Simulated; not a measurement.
# Ru4 slab: levels of theory

The task, for Ru4 slab: compare levels of theory; the runs are relaxing the atoms and single point.

Program: an electronic-structure code. Level of theory: DFT PBE+D3(BJ), scalar-relativistic, plane waves, PAW, and further levels as typed in the inputs. These are calculated values, not measurements.

## (1) The starting structure

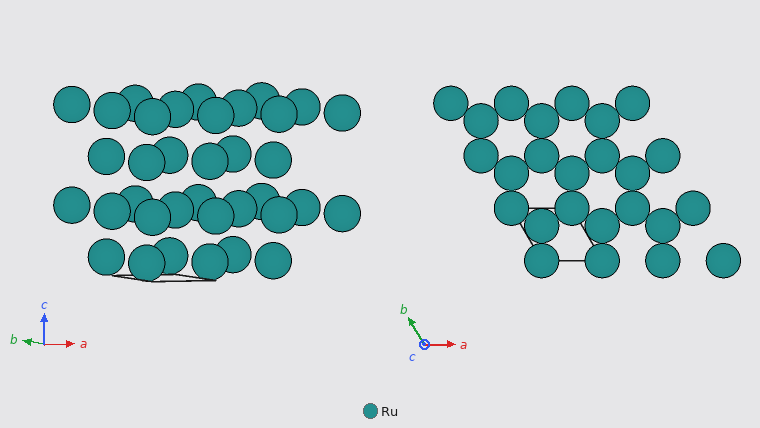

The starting structure, seen from the side (left, normal up) and from above (right) (ruthenium teal). 3×3×1 cells are drawn. Atoms on the faces are drawn again on the opposite ones.

Coordinates:

```
CELL_PARAMETERS angstrom
2.70600 0.00000 0.00000
-1.35300 2.34346 0.00000
0.00000 0.00000 20.42300
ATOMIC_POSITIONS crystal
Ru 0.33333 0.66667 0.34275
Ru 0.00000 0.00000 0.44758
Ru 0.33333 0.66667 0.55242
Ru 0.00000 0.00000 0.65725
```

## (2) Relaxing the atoms: Ru4 slab, no spin

Input file input.yaml:

```yaml
crystal:
  lattice:
    - [2.706, 0.0, 0.0]
    - [-1.353, 2.3434647426, 0.0]
    - [0.0, 0.0, 20.423]
  atoms:
    - { symbol: Ru, position: [0.3333333333, 0.6666666667, 0.3427508202] }
    - { symbol: Ru, position: [0.0, 0.0, 0.4475836067] }
    - { symbol: Ru, position: [0.3333333333, 0.6666666667, 0.5524163933] }
    - { symbol: Ru, position: [0.0, 0.0, 0.6572491798] }
scf:
  occupations: { method: gaussian, width: 0.05 }
output:
  forces: true
  stress: false
  write_density: true
  write_potential: true
  elf: true
  volumetric_format: npy
kpoints:
  mp_grid: { grid: [24, 24, 1] }
efield:
  axis: 3
  dipole_correction: true
hamiltonian:
  xc: pbe
  dispersion: d3bj
relax:
  f_tol: 0.03
  max_steps: 120
```

The run is started by

```console
$ dft run input.yaml --threads 8 --pin off --max-ram 23552MiB --backend cpu --events-out ev --progress --plain --runs-dir out
```

Output:

```text
Warning: RAYON_NUM_THREADS=8 ignored (pool sized by the plan → 8); use --threads N
Engine: dft, aarch64-unknown-linux-gnu
Pseudopotentials: kind: paw
Pseudopotential: Ru, paw, valence charge 16, recommended cutoff 420 eV (normal), Ru.paw
Functional definition: PBE
  parameter kappa = 0.804
  parameter beta = 0.06672455060314922
  exchange = pbe_x(kappa = kappa, mu = beta*pi^2/3)
  correlation = pbe_c(beta = beta)
Crystal: 4 atoms, lattice volume = 129.511 Å³
Basis set: ecut = 420 eV, 2559 PW (Γ), exchange–correlation on 40×40×288 points (8 copies of the dense FFT grid, shifted against one another)
Bands: 39, of which v1, the nominal top of the filled ones, is band 32 counted from 1 (31 counted from 0)
Symmetry: 6 space group operations
k-points: 61 of 576 (time reversal used)
Non-local potential: Ru, projectors of the file, l = 0: 3, l = 1: 2, l = 2: 2, l = 3: 1
PAW form: soft (Blöchl's): semilocal exchange-correlation on the pseudo side does not see the compensation charge
PAW one-centre angular grid: Ru, 590 points (default); XC on 64 Gauss nodes
Initial density: superposition of atomic densities (neutral atoms: chi_scale 0, normalization atom), corrected by the library's trained network
Initial wavefunctions: pseudopotential atomic-orbital guess
Functional: x = pbe(κ = 0.804, μ = 0.2195149727645171), c = pbe(β = 0.06672455060314922)
SCF iter   1: F=—  HF=-23514.449520 eV  |F-HF|=—  |Δ(HF+E_count)|=         —  Δρ=8.10e-3  dr2=2.95e-1  ethr=1.77e-3  p=-0.000 e·Å  D=-7.78e-14 V/Å  ΔV_dip=0.00 eV  dr2_dipole=4.58e-8  V_vac-E_F(+/−)=4.75/4.75 eV  ⟨swp⟩=7.7  Hψ=10452  notcnv=0
efield: sawtooth ramp at fractional position 0.9500 (placed from the atoms, in the widest stretch of the axis that holds none; the zero of the levels goes with the place), width 0.1000; the density the first Hamiltonian is built on has a dipole p = -0.000 e·Å; the dipole correction subtracts the counter field D = -7.78e-14 V/Å, which shifts the + side's vacuum level by +0.00 eV against the − side's; the planar-averaged density in the ramp window peaks in size at 9.5e-5 e/Å³
preconditioner: auto → LDOS  [metal: Δε(μ)=0.016 eV  Ē_g=4.682 eV  σ=0.050 eV  W_gap=0.18  n_scr=14 (ndim 8)  ℏωp=18.5 eV  f_vac=0.511  D(μ)=5.55/eV (n_scr^D=48)  β→1.0]
SCF iter   2: F=—  HF=-23514.447566 eV  |F-HF|=—  |Δ(HF+E_count)|=   1.95e-3  Δρ=2.97e-3  dr2=1.08e-2  ethr=4.62e-4  p=-0.000 e·Å  D=-7.60e-6 V/Å  ΔV_dip=0.00 eV  dr2_dipole=3.62e-7  V_vac-E_F(+/−)=5.00/5.00 eV  ⟨swp⟩=2.0  Hψ=3117  notcnv=0  defer=68
SCF iter   3: F=—  HF=-23514.445587 eV  |F-HF|=—  |Δ(HF+E_count)|=   1.98e-3  Δρ=1.12e-3  dr2=3.39e-3  ethr=1.69e-5  p=0.000 e·Å  D=5.05e-5 V/Å  ΔV_dip=-0.00 eV  dr2_dipole=1.81e-6  V_vac-E_F(+/−)=5.07/5.07 eV  ⟨swp⟩=3.0  Hψ=4914  notcnv=0  defer=88
SCF iter   4: F=—  HF=-23514.445378 eV  |F-HF|=—  |Δ(HF+E_count)|=   2.09e-4  Δρ=2.82e-4  dr2=4.37e-4  ethr=5.30e-6  p=-0.000 e·Å  D=-1.64e-5 V/Å  ΔV_dip=0.00 eV  dr2_dipole=1.34e-6  V_vac-E_F(+/−)=5.09/5.09 eV  ⟨swp⟩=1.4  Hψ=2635  notcnv=0  defer=88
iter 5 did not close the SCF: its close was put off for the readings that it lacked (scf_convergence_deferred on its scf_iter line)
SCF iter   5: F=-23514.445356 eV  HF=-23514.445360 eV  |F-HF|=3.15e-6  |Δ(HF+E_count)|=   1.88e-5  Δρ=5.87e-5  dr2=1.18e-5  ethr=6.82e-7  p=0.000 e·Å  D=1.20e-5 V/Å  ΔV_dip=-0.00 eV  dr2_dipole=7.88e-8  V_vac-E_F(+/−)=5.11/5.11 eV  ⟨swp⟩=2.1  Hψ=2914  notcnv=0  defer=88
SCF iter   6: F=-23514.445358 eV  HF=-23514.445361 eV  |F-HF|=2.56e-6  |Δ(HF+E_count)|=   9.25e-7  Δρ=3.04e-5  dr2=3.55e-6  ethr=1.85e-8  p=-0.000 e·Å  D=-1.26e-5 V/Å  ΔV_dip=0.00 eV  dr2_dipole=5.92e-8  V_vac-E_F(+/−)=5.11/5.11 eV  ⟨swp⟩=10.9  Hψ=22725  notcnv=0
SCF 1 converged in 6 iterations: F = -23514.445358 eV  dr2 = 3.55e-6
relax step   1: F+E_penalty+E_count = -23514.44535802 eV  Δ(F+E_penalty+E_count) = +0.000e0 eV  max|allowed force component| = 7.027e-1 eV/Å  Δτ_max = 0.0000 Å  (6 SCF iters, dr2 threshold 2.25e-5 eV, accepted)
[... 12 lines left out ...]
relax step   2: F+E_penalty+E_count = -23514.46240639 eV  Δ(F+E_penalty+E_count) = -1.705e-2 eV  max|allowed force component| = 6.074e-1 eV/Å  Δτ_max = 0.1389 Å  (6 SCF iters, dr2 threshold 3.09e-5 eV, accepted)
[... 11 lines left out ...]
relax step   3: F+E_penalty+E_count = -23514.49909023 eV  Δ(F+E_penalty+E_count) = -3.668e-2 eV  max|allowed force component| = 3.334e-2 eV/Å  Δτ_max = 0.0600 Å  (6 SCF iters, dr2 threshold 2.31e-5 eV, accepted)
[... 9 lines left out ...]
relax step   4: F+E_penalty+E_count = -23514.49923424 eV  Δ(F+E_penalty+E_count) = -1.440e-4 eV  max|allowed force component| = 1.444e-3 eV/Å  Δτ_max = 0.0040 Å  (6 SCF iters, accepted)
NSCF: frozen V_eff on 61 k-points
the band table was solved once a step of the walk had ended and its energy, with any forces and stress, was formed, with the checks that follow a solve (11698 applications of the Hamiltonian). They found nothing against the state; the energy, forces and stress were not computed again (output.eigenvalues in the input reference)
WARN: The output density's exchange-correlation potential varies sharply where the density is thin. Do not read a vacuum level from v_tot or v_xc, or from such a field of the output density. On a cell that repeats whose density bears no net charge and no dipole along the vacuum's axis use v_es (v_loc + v_h of the components); under efield.dipole_correction with no amplitude use v_es + v_field, which holds any external_charges[].barrier, or the levels of the report's work_function block, which leave it out; under a non-zero efield.amplitude the vacuum is tilted and has no level; on a cell that repeats and bears such a dipole with no correction it is tilted too, and efield.dipole_correction with no amplitude gives each side of its ramp a level where efield: is served; in a cell that repeats whose density bears a net charge (total_charge, or a fill off its count) it is curved and has none; of a slab under crystal.periodic whose density bears no net charge use v_es, which has a level on each side, short of where the two are joined; of another it falls or rises all the way out and has none; of a slab beside external_charges read slab_vacuum_level instead, which it has where they leave it neutral. The grid or the basis barely resolves most such structure, and the values can differ between equally converged runs; as a rule a tighter scf.convergence.dr2_threshold does not remove it. Where the density itself ripples (under the LDA too) a higher basis.ecutwfc lessens it. The files hold the spikes' plane waves up to the density's cutoff. Files: v_tot_of_output_density and the like, and their columns of v_z.tsv (output.write_potential); v_xc_of_output_density and the like, and their columns of v_comp_z.tsv (output.write_potential_components). Measured: with its Gaussian average of σ = 0.25 Å subtracted twice, the exchange-correlation potential is over 0.1 eV at 75 of the grid points where the equally averaged density (valence and model cores) is under 1e-3 e/Å³, and 0.168 eV at the most among them, at an averaged density of 7.7e-8 e/Å³. The input density's (outcome.potential() and, of a run that writes arrays, v_tot and v_xc) is over 0.1 eV, so measured, at 10 points of its own thin density, 0.106 eV at the most. See output.write_potential in the manual, Limitations
SCF converged after 6 iterations
Free energy (F): -23514.499234 eV
Harris-Foulkes:  -23514.499234 eV  (|F-HF|=7.06e-9)
Internal energy: -23514.492564 eV  (E = F + TS)
E sigma→0 (E₀):  -23514.495899 eV
Entropy (-TS):   -0.006670 eV (-1.667 meV/atom)
Fermi energy:    7.026064 eV
Dipole field:    D = -0.000004 V/Å  (p = -0.000003 e·Å, saw-weighted, corrected)
Work function:   Φ+ = 5.0339 eV   Φ− = 5.0339 eV
Levels:          The Fermi level and band energies are counted from a zero that moves with the ramp; work functions are not
--- Per-component energies (eV) ---
  E_band       = -1260.970068
  E_kinetic    = 2054.991725
  E_local      = -76032.501890  (includes V_loc(G=0)·N_el)
  E_nonlocal   = 1374.181991
  E_hartree    = 36591.892858
  E_xc         = -759.818754
  E_vxc        = -953.577110  (∫ρ·V_xc dr)
  E_paw        = -13843.646449  (= ΣΔE_a)
  E_vpaw       = -887.866648  (= ΣTr[D̂ρ^β])
  E_aug_tail   = -0.000753  (compensation charges beyond the density's cutoff)
  E_efield     = 0.000000  (sawtooth field / dipole correction)
  E_vefield    = 0.000000  (∫n·V_field dr)
  E_ewald      = 27102.256233
  E_disp       = -1.847524  (pairwise vdW)
  E_smearing   = -0.006670  (= −TS)
  E_closure    = 0.000000  (closes the sum)
  Σ components = -23514.499234   (vs F -23514.499234, Δ=0.00e0)
--- Forces (eV/Å), atoms counted from 1 ---
  atom   1  Ru    -0.00000000     0.00000000    -0.00000777
  atom   2  Ru     0.00000000     0.00000000    -0.00144462
  atom   3  Ru     0.00000000    -0.00000000     0.00143425
  atom   4  Ru    -0.00000000    -0.00000000     0.00001638
  max |Σ_I F_I| component: 1.75e-6 eV/Å
--- Band table (eV; the first three rows and the last of 61) ---
  k-point 0: bands = ["-66.2495", "-66.1472", "-65.7316", "-65.7293", "-36.6434", "-36.2047", "-35.8061", "-35.8061", "-35.7205", "-35.7205", "-35.6299", "-35.4888", "-35.3040", "-35.3040", "-35.3026", "-35.3026", "-0.5605", "0.6270", "1.0212", "1.3428", "4.0854", "4.0854", "4.2415", "4.2415", "4.4799", "4.5280", "4.8488", "4.8488", "4.9411", "4.9411", "5.2758", "6.1218", "6.1218", "7.1377", "7.1377", "7.1562", "8.0318", "8.0318", "8.2169"]
[... 3 lines left out ...]
--- Relaxed structure (4 steps of the walk, 4 accepted, 0 SCFs on fresh bases) ---
  F+E_penalty+E_count = -23514.49923424 eV   max|allowed force component| = 1.444e-3 eV/Å
  atoms:
    - { symbol: Ru, position: [0.3333333333333333, 0.6666666666666666, 0.3464127885335557] }
    - { symbol: Ru, position: [0.0, -2.7755575615628914e-17, 0.44771045455893704] }
    - { symbol: Ru, position: [0.3333333333333333, 0.6666666666666666, 0.5522895672320399] }
    - { symbol: Ru, position: [0.0, -2.7755575615628914e-17, 0.653587189675467] }
```

Wall time 28 s (8 threads of Arm Neoverse N1, shared host); peak memory 0.69 GiB.

Relaxation path:

| step | energy from step 1 (eV/cell) | largest force component (eV/Å) |
| --- | --- | --- |
| 1 | 0.0000 | 0.7027 |
| 2 | -0.0170 | 0.6074 |
| 3 | -0.0537 | 0.0333 |
| 4 | -0.0539 | 0.0014 |

Step 1 is the start.

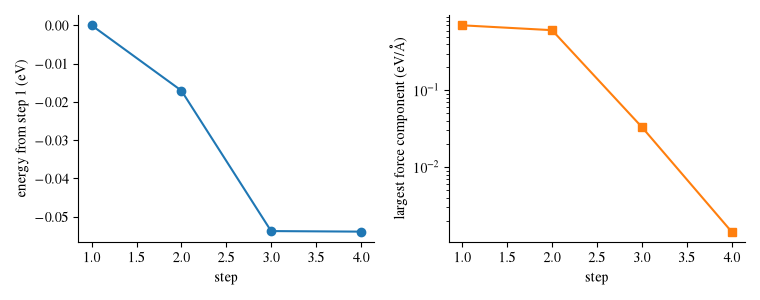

Energy and largest force along the relaxation.

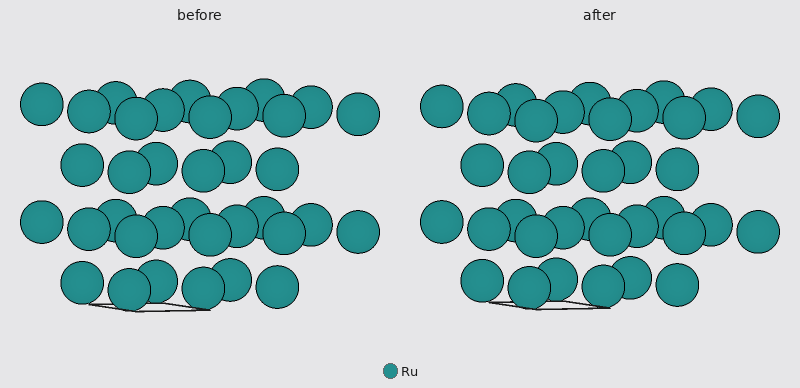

Before and after, at one scale. The change is too small to see at this scale.

The cell repeats along c, and a dipole correction in the vacuum removes the field between the copies.

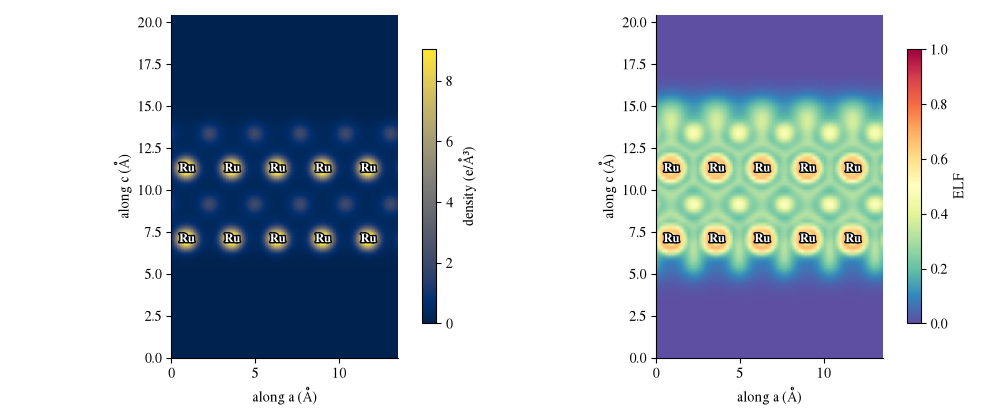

Density (left) and ELF (right) in a lattice plane of the grid's cell (edges 2.71 and 20.42 Å, at 0.667 of the third edge), which holds Ru. Only atoms in the plane are labelled; the density scale stops at 9.04 e/Å³. Both are smooth fields of the valence electrons: close to the nuclei they are not physical.

## (3) Single point: LDA

It takes the final geometry of step 2.

Input file input.yaml:

```yaml
crystal:
  lattice:
    - [2.706, 0.0, 0.0]
    - [-1.353, 2.3434647426, 0.0]
    - [0.0, 0.0, 20.423]
  atoms:
    - { symbol: Ru, position: [0.3333333333, 0.6666666667, 0.3464127885] }
    - { symbol: Ru, position: [0.0, 0.0, 0.4477104546] }
    - { symbol: Ru, position: [0.3333333333, 0.6666666667, 0.5522895672] }
    - { symbol: Ru, position: [0.0, 0.0, 0.6535871897] }
scf:
  occupations: { method: gaussian, width: 0.05 }
output: {}
kpoints:
  mp_grid: { grid: [24, 24, 1] }
efield:
  axis: 3
  dipole_correction: true
hamiltonian:
  xc: lda
```

The run is started by

```console
$ dft run input.yaml --threads 8 --pin off --max-ram 23552MiB --backend cpu --events-out ev --progress --plain --runs-dir out
```

Output, cut to the lines that bear on the results:

```text
Warning: RAYON_NUM_THREADS=8 ignored (pool sized by the plan → 8); use --threads N
[...]
[... 2 set-up lines as earlier in the session ...]
Functional definition: SPW92
[...]
Crystal: 4 atoms, lattice volume = 129.511 Å³
Basis set: ecut = 420 eV, 2559 PW (Γ)
Bands: 39, of which v1, the nominal top of the filled ones, is band 32 counted from 1 (31 counted from 0)
[... 1 set-up line as earlier in the session ...]
k-points: 61 of 576 (time reversal used)
[...]
SCF iter   1: F=—  HF=-23030.585570 eV  |F-HF|=—  |Δ(HF+E_count)|=         —  Δρ=1.09e-2  dr2=6.26e-1  ethr=1.77e-3  p=0.000 e·Å  D=9.72e-8 V/Å  ΔV_dip=-0.00 eV  dr2_dipole=8.38e-7  V_vac-E_F(+/−)=4.83/4.83 eV  ⟨swp⟩=7.9  Hψ=10727  notcnv=0
[...]
SCF iter   8: F=-23030.552689 eV  HF=-23030.552689 eV  |F-HF|=9.74e-9  |Δ(HF+E_count)|=   2.55e-7  Δρ=6.12e-6  dr2=6.19e-8  ethr=1.56e-10  p=0.000 e·Å  D=4.18e-8 V/Å  ΔV_dip=-0.00 eV  dr2_dipole=8.64e-11  V_vac-E_F(+/−)=5.40/5.40 eV  ⟨swp⟩=3.9  Hψ=6269  notcnv=0
[...]
SCF converged after 8 iterations
Free energy (F): -23030.552689 eV
[...]
E sigma→0 (E₀):  -23030.549434 eV
Entropy (-TS):   -0.006508 eV (-1.627 meV/atom)
Fermi energy:    6.683438 eV
Dipole field:    D = -0.000015 V/Å  (p = -0.000011 e·Å, saw-weighted, corrected)
Work function:   Φ+ = 5.4003 eV   Φ− = 5.4000 eV
Levels:          The Fermi level and band energies are counted from a zero that moves with the ramp; work functions are not
[...]
```

Wall time 5.6 s (8 threads of Arm Neoverse N1, shared host); peak memory 0.56 GiB.

## (4) Single point: r2SCAN

It takes the final geometry of step 2.

input.yaml, as its differences from that of step 3:

```diff
@@ -19,2 +19,2 @@
 hamiltonian:
-  xc: lda
+  xc: r2scan
```

The run is started by

```console
$ dft run input.yaml --threads 8 --pin off --max-ram 23552MiB --backend cpu --events-out ev --progress --plain --runs-dir out
```

Output, cut to the lines that bear on the results:

```text
Warning: RAYON_NUM_THREADS=8 ignored (pool sized by the plan → 8); use --threads N
[...]
[... 1 set-up line as earlier in the session ...]
Pseudopotential: Ru, paw, valence charge 16, recommended cutoff 500 eV (meta_gga), Ru.paw
Functional definition: r2SCAN
[...]
Crystal: 4 atoms, lattice volume = 129.511 Å³
Basis set: ecut = 500 eV, 3231 PW (Γ), exchange–correlation on 80×80×600 points (64 copies of the dense FFT grid, shifted against one another)
Bands: 39, of which v1, the nominal top of the filled ones, is band 32 counted from 1 (31 counted from 0)
[... 1 set-up line as earlier in the session ...]
k-points: 61 of 576 (time reversal used)
[...]
SCF iter   1: F=—  HF=-23560.529191 eV  |F-HF|=—  |Δ(HF+E_count)|=         —  Δρ=1.20e-2  dr2=6.51e-1  dr2_τ=4.25e-2  ethr=1.77e-3  p=0.000 e·Å  D=9.73e-8 V/Å  ΔV_dip=-0.00 eV  dr2_dipole=2.14e-9  V_vac-E_F(+/−)=4.67/4.67 eV  ⟨swp⟩=7.7  Hψ=10501  notcnv=0
[...]
SCF iter   8: F=-23560.558254 eV  HF=-23560.558254 eV  |F-HF|=3.88e-8  |Δ(HF+E_count)|=   1.66e-7  Δρ=4.91e-6  dr2=2.96e-8  dr2_τ=2.67e-9  ethr=1.56e-10  p=-0.000 e·Å  D=-3.52e-7 V/Å  ΔV_dip=0.00 eV  dr2_dipole=1.56e-10  V_vac-E_F(+/−)=5.04/5.04 eV  ⟨swp⟩=3.0  Hψ=5563  notcnv=0
[...]
SCF converged after 8 iterations
Free energy (F): -23560.558254 eV
[...]
E sigma→0 (E₀):  -23560.555127 eV
Entropy (-TS):   -0.006254 eV (-1.563 meV/atom)
Fermi energy:    6.966998 eV
Dipole field:    D = -0.000021 V/Å  (p = -0.000015 e·Å, saw-weighted, corrected)
Work function:   Φ+ = 5.0381 eV   Φ− = 5.0377 eV
Levels:          The Fermi level and band energies are counted from a zero that moves with the ramp; work functions are not
[...]
```

It took 12 s on 8 threads of Arm Neoverse N1, shared host; peak memory 0.84 GiB.

## (5) Summary of results

| step | level | energy (eV) | gap on the mesh (eV) | time |
| --- | --- | --- | --- | --- |
| 2 | PBE+D3(BJ) | -23514.496 | 0.00 | 28 s |
| 3 | LDA | -23030.549 | n/a | 5.6 s |
| 4 | r2SCAN | -23560.555 | n/a | 12 s |

Totals of different systems or levels have different zeros; only balanced differences at one level mean anything.

**Reading.** The rows set the runs side by side; convergence of the settings was not tested in this session.
